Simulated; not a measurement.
# TiO₂: infrared lines

TiO₂ (space group P3̄m1, No. 164), a = 2.991 Å and c = 5.497 Å. Zone-centre modes computed with PBE by linear response (a plane-wave cutoff of 420 eV and 9 × 9 × 4 k-points). Each line is drawn with a width of 6 cm⁻¹, chosen for the plot; the lines are those of transverse modes, and the longitudinal ones of polar modes lie higher.

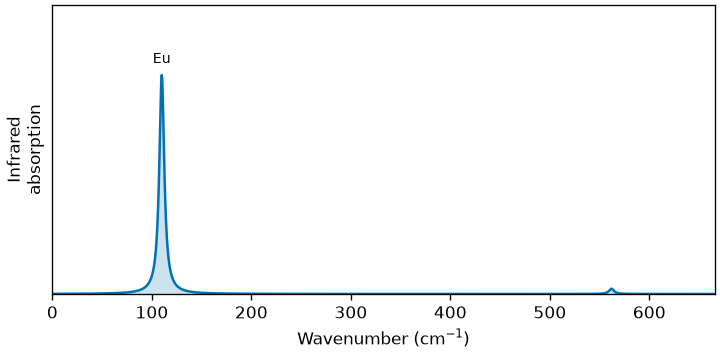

Of the 9 modes at the zone centre three are acoustic. The other 6 lie at four frequencies. The strongest infrared line is the Eu one at 110.0 cm⁻¹.

| frequency (cm⁻¹) | modes | symmetry | infrared (strongest = 100) |
| --- | --- | --- | --- |
| 110.0 | 2 | Eu | 100 |
| 479.9 | 2 | Eg | 0 |
| 562.0 | 1 | A2u | 2.4 |
| 576.8 | 1 | A1g | 0 |

This is a hypothetical crystal: its structure was drawn up for calculations, not measured.

Cost of the run (DFPT phonons, PBE, TiO2, 3 atoms, k-mesh 9×9×4, cutoff 420 eV): 21 s of wall time on 4 threads of Arm Neoverse V2, shared host.
